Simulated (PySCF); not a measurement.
Geometry relaxation, with input and output: C5H8FNSi

- system: C5H8FNSi
- method: PBE0-D3(BJ)/def2-SVP geometry optimisation from a GFN2-xTB Hessian, gas phase (PySCF 2.14.0)

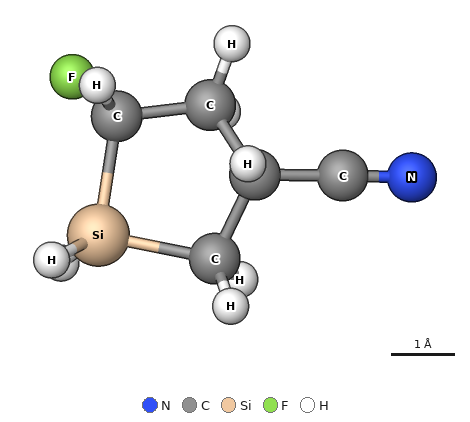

The starting structure (ball-and-stick view, seen on its broad side).

Results in brief:

- outcome: converged
- total energy: −638.557883 hartree
- hardware: 1 CPU thread, shared host
- wall time: 2.5 min
- peak memory: 0.77 GiB

Input file:
```
{"job": {"kind": "geom", "xc": "PBE0", "basis": "def2-SVP", "d3": "d3bj", "grid": 1, "maxiter": 40}, "charge": 0, "multiplicity": 1}
N      3.424170    -0.644423    -0.307913
C      2.354084    -0.418664     0.025650
C      0.990551    -0.156598     0.413414
C      0.087035    -1.349530     0.046980
Si    -1.682249    -0.632440     0.021239
C     -1.040639     1.189295     0.024619
F     -1.674262     1.973822    -0.926946
C      0.452207     1.096899    -0.288463
H      0.968154     0.003090     1.498358
H      0.370412    -1.723876    -0.938386
H      0.235194    -2.169959     0.746764
H     -2.420155    -0.923415    -1.201800
H     -2.431071    -0.922489     1.244166
H     -1.206107     1.706359     0.976864
H      0.570449     0.989444    -1.369492
H      0.994627     1.991430     0.023532
```

The first line tells a small driver script what to run in PySCF; the rest is the geometry in Å.

Launch command:
```bash
OMP_NUM_THREADS=1 python <driver script> task.json out
```

The program's output:
```
step      E/eV     max force
  0    -17375.95454   1.8958
  1    -17376.04291   0.1219
  2    -17376.04465   0.0369
  3    -17376.04501   0.0558
  4    -17376.04503   0.0258
  5    -17376.04506   0.0046
```

Trajectory as extended XYZ (Å, eV, eV/Å), 6 frames, from step=0 to step=5:
```
16
Properties=species:S:1:pos:R:3:forces:R:3 step=0 energy=-17375.95454
N     3.4242   -0.6444   -0.3079    1.7720  -0.3690  -0.5640
C     2.3541   -0.4187    0.0256   -1.0280   0.2650   0.6020
C     0.9906   -0.1566    0.4134   -0.4140   0.0970  -0.3940
C     0.0870   -1.3495    0.0470   -0.3550   0.0520   0.2110
Si   -1.6822   -0.6324    0.0212    1.1350   0.5280   0.1730
C    -1.0406    1.1893    0.0246   -0.2140   0.2580  -0.5460
F    -1.6743    1.9738   -0.9269   -0.0050   0.0080  -0.1310
C     0.4522    1.0969   -0.2885   -0.3990  -0.1530   0.4730
H     0.9682    0.0031    1.4984    0.0130   0.0320   0.2440
H     0.3704   -1.7239   -0.9384    0.0000  -0.0930  -0.3490
H     0.2352   -2.1700    0.7468    0.0190  -0.3490   0.2220
H    -2.4202   -0.9234   -1.2018   -0.3770  -0.1870  -0.4460
H    -2.4311   -0.9225    1.2442   -0.3790  -0.2160   0.3900
H    -1.2061    1.7064    0.9769    0.0610  -0.1020   0.4080
H     0.5704    0.9894   -1.3695    0.0100  -0.0380  -0.3140
H     0.9946    1.9914    0.0235    0.1610   0.2650   0.0210
16
Properties=species:S:1:pos:R:3:forces:R:3 step=1 energy=-17376.04291
N     3.4988   -0.6179   -0.1806   -0.0010   0.0010   0.0030
C     2.3905   -0.4072    0.0784    0.0630  -0.0060  -0.0190
C     0.9864   -0.1593    0.3839   -0.0320   0.0070   0.0440
C     0.0825   -1.3596    0.0252   -0.0200  -0.0130   0.0240
Si   -1.6650   -0.6096    0.0384    0.0950   0.0010  -0.0510
C    -1.0412    1.2131    0.0167   -0.0410   0.1120   0.0250
F    -1.6847    2.0273   -0.8944    0.0320  -0.0640   0.0200
C     0.4435    1.0913   -0.3226   -0.0250   0.0620   0.0120
H     0.9348    0.0092    1.4761   -0.0060   0.0030  -0.0120
H     0.3325   -1.7145   -0.9871   -0.0330   0.0130  -0.0400
H     0.2423   -2.2045    0.7070   -0.0200  -0.0520   0.0450
H    -2.4700   -0.9473   -1.1644   -0.0170  -0.0050  -0.0830
H    -2.4454   -0.9443    1.2605   -0.0190   0.0020   0.1000
H    -1.1608    1.6785    1.0150    0.0250  -0.0650  -0.0430
H     0.5349    0.9609   -1.4136    0.0030  -0.0030  -0.0170
H     1.0133    1.9927   -0.0502   -0.0060   0.0060  -0.0080
16
Properties=species:S:1:pos:R:3:forces:R:3 step=2 energy=-17376.04465
N     3.5009   -0.6125   -0.1801   -0.0280   0.0050   0.0090
C     2.3916   -0.4060    0.0792    0.0200  -0.0060  -0.0080
C     0.9850   -0.1612    0.3852    0.0120   0.0050   0.0120
C     0.0806   -1.3631    0.0264    0.0110  -0.0090  -0.0270
Si   -1.6632   -0.6103    0.0371    0.0160   0.0080   0.0150
C    -1.0425    1.2134    0.0144    0.0200  -0.0310   0.0000
F    -1.6839    2.0204   -0.9003   -0.0140   0.0210  -0.0090
C     0.4425    1.0927   -0.3207    0.0030  -0.0020  -0.0120
H     0.9325    0.0069    1.4769    0.0000   0.0000   0.0020
H     0.3221   -1.7110   -0.9920   -0.0080   0.0080   0.0210
H     0.2373   -2.2133    0.7053   -0.0080   0.0090  -0.0010
H    -2.4644   -0.9459   -1.1735   -0.0090  -0.0070   0.0050
H    -2.4315   -0.9313    1.2767   -0.0140  -0.0040  -0.0120
H    -1.1629    1.6726    1.0131   -0.0050   0.0030   0.0000
H     0.5369    0.9633   -1.4122    0.0000   0.0010   0.0040
H     1.0114    1.9942   -0.0468    0.0040   0.0010   0.0010
16
Properties=species:S:1:pos:R:3:forces:R:3 step=3 energy=-17376.04501
N     3.4987   -0.6142   -0.1909    0.0540  -0.0100  -0.0100
C     2.3917   -0.4057    0.0737   -0.0460   0.0090   0.0110
C     0.9872   -0.1588    0.3855   -0.0060   0.0010  -0.0050
C     0.0814   -1.3622    0.0332    0.0000   0.0080   0.0040
Si   -1.6626   -0.6105    0.0325   -0.0120   0.0030   0.0150
C    -1.0413    1.2125    0.0177   -0.0060   0.0110   0.0060
F    -1.6866    2.0286   -0.8873    0.0080  -0.0070   0.0110
C     0.4425    1.0931   -0.3228   -0.0030  -0.0030  -0.0030
H     0.9390    0.0128    1.4767   -0.0020   0.0010   0.0050
H     0.3242   -1.7181   -0.9810    0.0020  -0.0030  -0.0060
H     0.2335   -2.2069    0.7195    0.0020  -0.0030   0.0030
H    -2.4548   -0.9476   -1.1838    0.0010   0.0010  -0.0040
H    -2.4481   -0.9350    1.2609    0.0050   0.0020  -0.0090
H    -1.1577    1.6638    1.0214    0.0010  -0.0060  -0.0210
H     0.5340    0.9613   -1.4143    0.0020   0.0000   0.0030
H     1.0116    1.9957   -0.0523   -0.0020  -0.0030   0.0000
16
Properties=species:S:1:pos:R:3:forces:R:3 step=4 energy=-17376.04503
N     3.5012   -0.6135   -0.1846   -0.0250   0.0040   0.0050
C     2.3923   -0.4057    0.0754    0.0240  -0.0040  -0.0020
C     0.9869   -0.1590    0.3845   -0.0010  -0.0010  -0.0020
C     0.0812   -1.3619    0.0313   -0.0010  -0.0010   0.0060
Si   -1.6632   -0.6103    0.0345   -0.0020  -0.0010  -0.0050
C    -1.0411    1.2123    0.0175   -0.0050   0.0070  -0.0010
F    -1.6869    2.0279   -0.8872    0.0030  -0.0040   0.0010
C     0.4425    1.0926   -0.3240   -0.0010   0.0000   0.0030
H     0.9373    0.0126    1.4759    0.0000   0.0000   0.0000
H     0.3227   -1.7160   -0.9840    0.0010  -0.0010  -0.0010
H     0.2348   -2.2079    0.7160    0.0010  -0.0010   0.0010
H    -2.4572   -0.9469   -1.1809    0.0020   0.0010  -0.0020
H    -2.4469   -0.9355    1.2631    0.0020   0.0020   0.0010
H    -1.1567    1.6645    1.0201    0.0020  -0.0010  -0.0020
H     0.5338    0.9607   -1.4154    0.0010  -0.0010  -0.0010
H     1.0117    1.9951   -0.0536   -0.0010  -0.0010  -0.0010
16
Properties=species:S:1:pos:R:3:forces:R:3 step=5 energy=-17376.04506
N     3.4999   -0.6139   -0.1881    0.0040  -0.0010   0.0000
C     2.3920   -0.4056    0.0744   -0.0040   0.0010   0.0020
C     0.9869   -0.1588    0.3849   -0.0010   0.0000   0.0020
C     0.0812   -1.3621    0.0329    0.0000   0.0000   0.0000
Si   -1.6632   -0.6103    0.0335    0.0010   0.0000   0.0000
C    -1.0413    1.2123    0.0179    0.0010   0.0010   0.0000
F    -1.6870    2.0286   -0.8860    0.0000   0.0000  -0.0010
C     0.4421    1.0926   -0.3238    0.0000   0.0010   0.0000
H     0.9382    0.0132    1.4762   -0.0010   0.0000  -0.0010
H     0.3233   -1.7177   -0.9818    0.0010  -0.0010   0.0000
H     0.2345   -2.2071    0.7187   -0.0010   0.0000   0.0010
H    -2.4547   -0.9459   -1.1837   -0.0010  -0.0010  -0.0020
H    -2.4479   -0.9359    1.2613   -0.0010   0.0010   0.0000
H    -1.1564    1.6638    1.0210    0.0000   0.0000  -0.0010
H     0.5334    0.9604   -1.4151    0.0010   0.0000   0.0000
H     1.0113    1.9952   -0.0536    0.0000  -0.0010  -0.0010
```

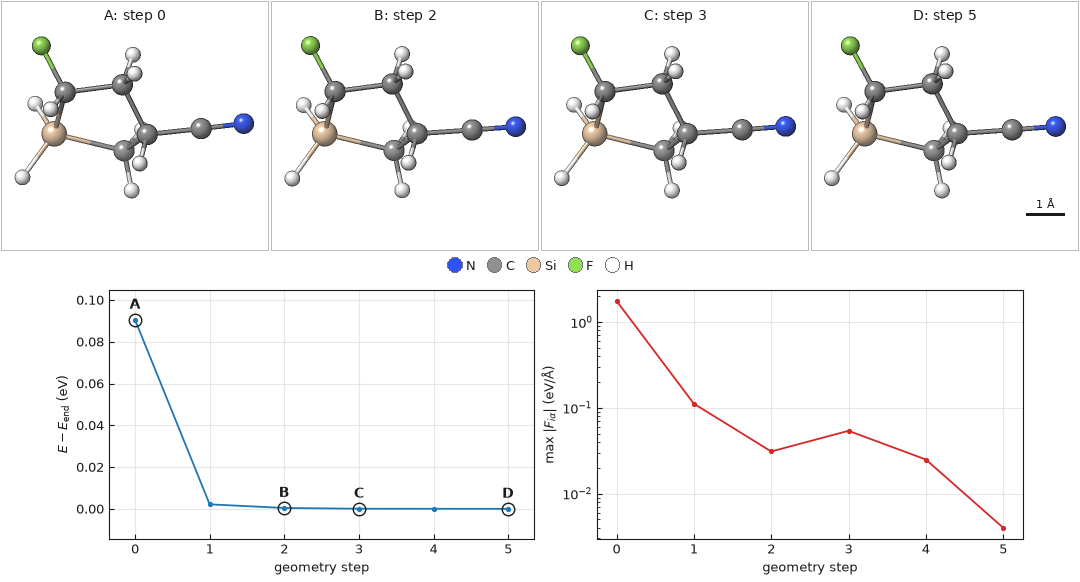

Frames of the relaxation (ball-and-stick view, seen at a tilt) above the curves, on which the letters mark them (steps are counted from 0).

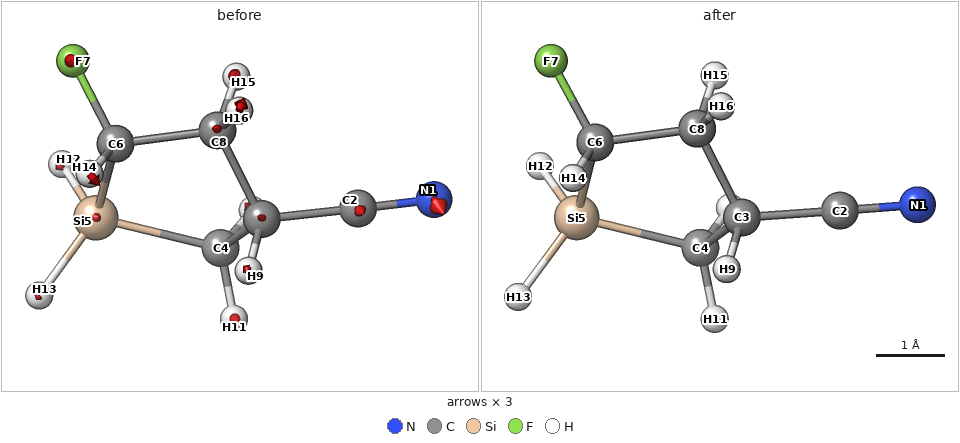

Before (left) and after (right) the relaxation, at one scale (ball-and-stick view, seen at a tilt). The red arrows give the displacements, magnified 3 times. Over 5 geometry steps the energy falls by 0.091 eV. Largest force component: 1.8 eV/Å at the start, 0.004 eV/Å at the end. The largest move after the best rigid fit is that of N1, 0.14 Å. Largest moves by element: N 0.14 Å, H 0.08 Å, F 0.07 Å, C 0.06 Å, Si 0.03 Å. Among the contacts that change: Si5–H12 1.458 → 1.490 Å, C2–C3 1.442 → 1.460 Å, N1–C2 1.143 → 1.157 Å, C4–H10 1.092 → 1.102 Å. Among the angles that change: H12–Si5–H13 113.7° → 110.1°, Si5–C6–H14 113.3° → 110.2°, F7–C6–H14 105.1° → 107.7°. (Atoms are counted from 1 in the order of the input.)

Hardware: one thread of Intel Xeon at 2.5 GHz. The machine was shared with other jobs.
